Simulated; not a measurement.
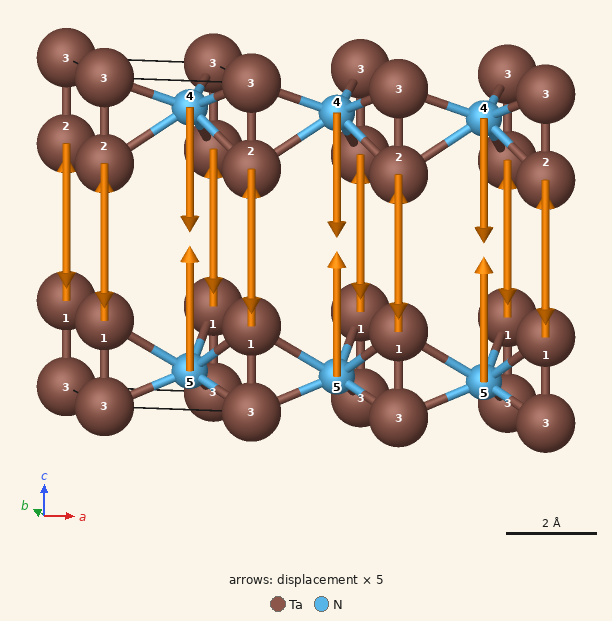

A relaxation of solid Ta₃N₂ (a generated structure, set up in P-6m2) (coarse preliminary run). The starting structure is drawn; orange arrows show the displacements (the part carried along by the change of the cell is left out), magnified 5 times.

The picture is a ball-and-stick view of the cell of the calculation, repeated 3 × 1 × 1 with one cell outlined, seen slightly off an axis.

Method: DFT PBE, scalar-relativistic, plane waves, PAW. Set-up: plane-wave cutoff 420 eV; k-point mesh 6 × 6 × 4; occupations gaussian; smearing width 0.1 eV; no spin polarisation; cell and atoms relaxed; force threshold 0.04 eV/Å; at most 70 steps.

Q: Describe the change and its energy.

A: The largest moves relative to the cell, 0.65 Å, are those of Ta1 and Ta2. Ta1 goes along +c. Largest moves by element: Ta 0.65 Å, N 0.56 Å. The volume changes by −13.0 %, with a = b 3.403 → 2.940 Å (−13.6 %), c 7.399 → 8.615 Å (+16.4 %). Some distances before and after: N4–N5 1.472 → 2.842 Å, Ta1–Ta3 1.934 → 2.905 Å, Ta1–Ta2 3.531 → 2.804 Å, Ta1–Ta1 3.403 → 2.940 Å. New near contacts form: Ta1–Ta2 (3.53 → 2.80 Å). Bond angles that change, for instance: Ta3–N4–Ta3 108.4° → 83.2°, N5–Ta1–N5 95.4° → 81.4°, Ta2–N4–Ta2 95.4° → 81.4°. The space group stays P-6m2 (No. 187). After 9 accepted moves (11 points after the start) the energy has fallen by 4093 meV per atom. Largest force component: 23 eV/Å at the start, 0.012 eV/Å at the end. The pressure goes from 78.08 to −0.09 GPa. At 2 points the geometry stayed and the basis and grid were re-selected for the new cell (energy shift of 6.6 meV per atom at most each time).

Time and hardware: the PBE cell relaxation behind this (5 atoms in its input) needed 1.7 min on one thread of Arm Neoverse N1, with a peak memory of 0.32 GiB. Command: `dft run input.yaml --threads 1 --pin off --max-ram 2560MiB --backend cpu --events-out ev --progress --plain --runs-dir out`. The host was shared, so the time is rough. The program was a development build.
